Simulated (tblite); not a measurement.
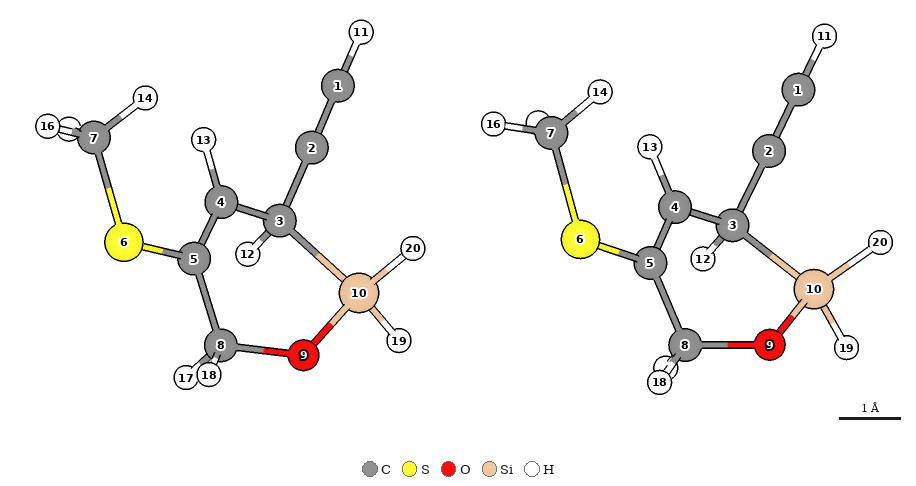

Two geometries of C7H10OSSi, drawn at one scale. One is the start of a relaxation, the other its converged end. A ball-and-stick model, seen from a free direction.

Method: GFN2-xTB geometry optimisation, gas phase (tblite 0.8.0). 

Q: Which one is relaxed?

A: The left one is the relaxed one. An H atom moves most after the best rigid fit: 0.47 Å. Largest moves by element: H 0.47 Å, O 0.44 Å, C 0.15 Å, Si 0.09 Å, S 0.07 Å. Some distances before and after: O–Si 1.733 → 1.623 Å, C–Si 1.847 → 1.923 Å, C–H 1.137 → 1.086 Å, C–C 1.475 → 1.440 Å. Among the angles between lasting bonds that change: C–O–Si 110.2° → 125.5°, S–C–C 121.5° → 111.7°, C–C–Si 108.5° → 115.2°. Groups turn about C–O by about 35°, O–Si by about 30°, C–C by about 20°. Over 66 geometry steps the energy falls by 0.655 eV.

Timing: the GFN2-xTB geometry optimisation behind this (20 atoms in its input) took 1.1 s of wall time on one thread of Arm Neoverse N1, with a peak memory of 0.18 GiB. The host was shared, so the time is rough.
